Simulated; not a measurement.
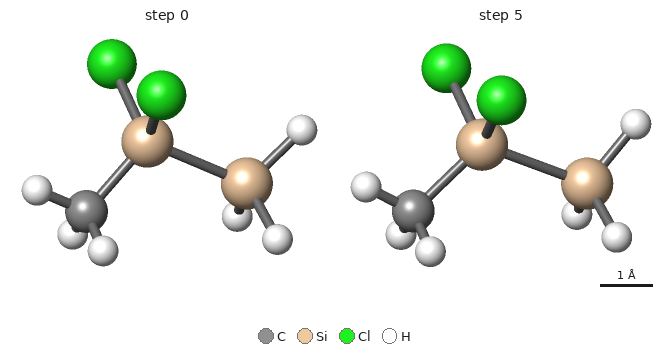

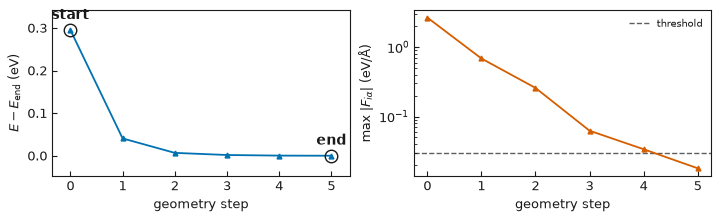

First and last geometry of a relaxation of CH₆Cl₂Si₂ (coarse preliminary run), with the history of the run. The picture is a ball-and-stick view, seen at a tilt.

The start comes from a force field.

These are results of RKS PBE-D4/def2-SVP, not measurements.

Input file:
```yaml
crystal:
  periodic: [false, false, false]
  atoms:
    - {symbol: C, position_ang: [-1.603900, 0.169700, 0.328400]}
    - {symbol: Si, position_ang: [-0.090700, 0.489400, -0.618100]}
    - {symbol: Si, position_ang: [1.593900, -0.716600, 0.300200]}
    - {symbol: Cl, position_ang: [-0.304600, 0.004700, -2.588700]}
    - {symbol: Cl, position_ang: [0.337400, 2.491600, -0.661300]}
    - {symbol: H, position_ang: [-1.943700, -0.824900, 0.306300]}
    - {symbol: H, position_ang: [-1.528500, 0.523200, 1.367100]}
    - {symbol: H, position_ang: [-2.441800, 0.802900, -0.122300]}
    - {symbol: H, position_ang: [1.838500, -0.307300, 1.776900]}
    - {symbol: H, position_ang: [2.911300, -0.517600, -0.391200]}
    - {symbol: H, position_ang: [1.297500, -2.172100, 0.323400]}
basis:
  gaussian: {orbitals: def2-SVP}
hamiltonian: {xc: pbe, dispersion: d4}
relax: {f_tol: 0.03, max_steps: 200}
```

Read the history and describe the run.

Answer. It converged. Over 5 geometry steps the energy falls by 0.295 eV. The largest force component goes from 2.7 to 0.018 eV/Å. The largest moves after the best rigid fit, 0.16 Å, are those of C1 and Cl5. By element the largest moves are Cl 0.16 Å, C 0.16 Å, H 0.14 Å, Si 0.13 Å. Near-neighbour distances that change, for instance: Si2–Si3 2.266 → 2.348 Å, C1–Si2 1.813 → 1.873 Å, C1–H6 1.051 → 1.109 Å, Si2–Cl4 2.041 → 2.091 Å. Among the angles between lasting bonds that change: C1–Si2–Si3 108.4° → 116.2°, Cl4–Si2–Cl5 103.5° → 108.5°, Si2–C1–H6 115.2° → 110.2°.

A run of the calculation behind this (11 atoms in its input) took 10 s of wall time on 4 threads (processor not recorded). The program was a development build.
